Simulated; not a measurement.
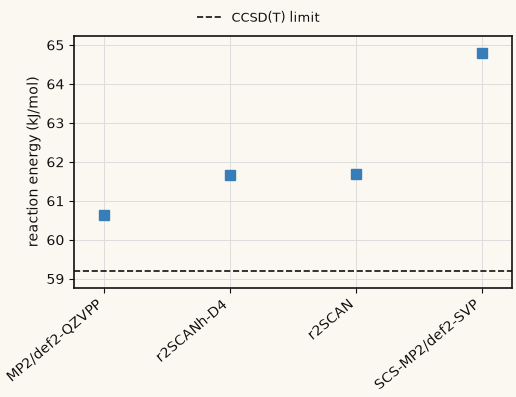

Electronic reaction energy of CH₅Cl₂NSi (C[Si](N)(Cl)Cl) + CH₄ (C) → C₂H₆Cl₂Si (C[Si](C)(Cl)Cl) + NH₃ (N) (SMILES in brackets) at several levels (functionals in def2-TZVPP unless a basis is named), isolated molecules at PBE0-D4 triple-zeta geometries, minima by their frequencies, no zero-point or thermal terms. The line is frozen-core CCSD(T) at the basis limit (MP2 extrapolated from triple and quadruple zeta, plus CCSD(T) less MP2 in a smaller set). No dispersion term is added to r2SCAN. The distance of MP2/def2-QZVPP and SCS-MP2/def2-SVP to the limit includes basis error.

What range do the values span, the line included?

From 59.2 kJ/mol (CCSD(T) limit) to 64.8 kJ/mol (SCS-MP2/def2-SVP).

Give the values.

| level | kJ/mol | less CCSD(T) limit |
| --- | --- | --- |
| MP2/def2-QZVPP | 60.6 | 1.4 |
| r2SCANh-D4 | 61.7 | 2.4 |
| r2SCAN | 61.7 | 2.5 |
| SCS-MP2/def2-SVP | 64.8 | 5.6 |
| CCSD(T) limit | 59.2 | 0.0 |
